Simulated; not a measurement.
# A thicker film of In2O3 (0001) from four thinner ones

In a field along its normal an insulating film takes a dipole p. Written as a length, p/(ε₀AE), it should grow by 1 − 1/ε for each ångström added.

Set-up. Plane waves with PAW datasets (the program's set soft_2), PBE; corundum films relaxed at a bulk in-plane lattice constant near the measured one, then held in weak fields of both signs with a dipole correction (A is the cell's area, E the outer field).

```
    run  distance between the outer atoms (Å)  p/(ε₀AE) (Å)
3 units                                 5.232         6.088
4 units                                 7.849         8.174
5 units                                10.409        10.214
6 units                                12.894        12.204
8 units                                17.890             ?
```

Q: Estimate the withheld value from the rows shown.

A least-squares line through the 4 rows shown has slope 0.7981 and intercept 1.9105; no row lies more than 0.004 Å off it. That slope means ε = 1/(1 − 0.7981) = 4.95. At 17.890 it gives 0.7981 × 17.890 + 1.9105 = 16.189 Å, beyond the rows fitted. Rounding and scatter of the rows alone allow about ±0.009 Å there.

The run itself gives 16.203 Å: a miss of +0.014 Å, or 0.1 % of the value. The length is met to within 1 %, though ε is more sensitive than the length: the two thickest films give ε = 5.01.

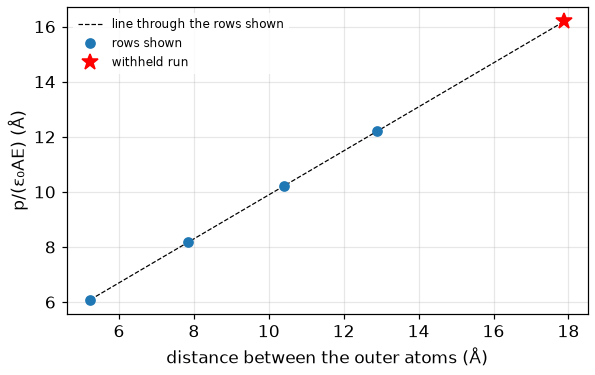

The fit and the withheld run.

Caveats: This is the electronic response alone. A unit is one step of the cut along the normal (a plane, a pair of planes or a cell), and the layers relax along it, away from their bulk spacing where the functional's lattice constant differs from the one held.

Measured cost of this study's runs, whether or not they are used above (PBE, In2O3, k-mesh 6×6×1, cutoff 420 eV), all on 8 threads of Arm Neoverse V2, shared host:

| run | atoms | runs | wall time |
| --- | --- | --- | --- |
| relaxation of atoms | 15 | 3 | 41 to 48 s each |
| SCF | 15 | 3 | 11 to 13 s each |
| relaxation of atoms | 20 | 1 | 74 s |
| SCF | 20 | 3 | 15 to 18 s each |
| relaxation of atoms | 25 | 3 | 94 s to 1.9 min each |
| SCF | 25 | 3 | 23 to 29 s each |
| relaxation of atoms | 30 | 3 | 2.4 to 3.1 min each |
| SCF | 30 | 3 | 31 to 38 s each |
| relaxation of atoms | 40 | 1 | 5.3 min |
| SCF and DOS | 40 | 1 | 59 s |
| SCF | 40 | 2 | 73 s each |

[Logs are printed without paths, hosts, clocks, repeated set-up lines and the standing remarks that a program may print on its own settings, such as how far it seeks lower states.]
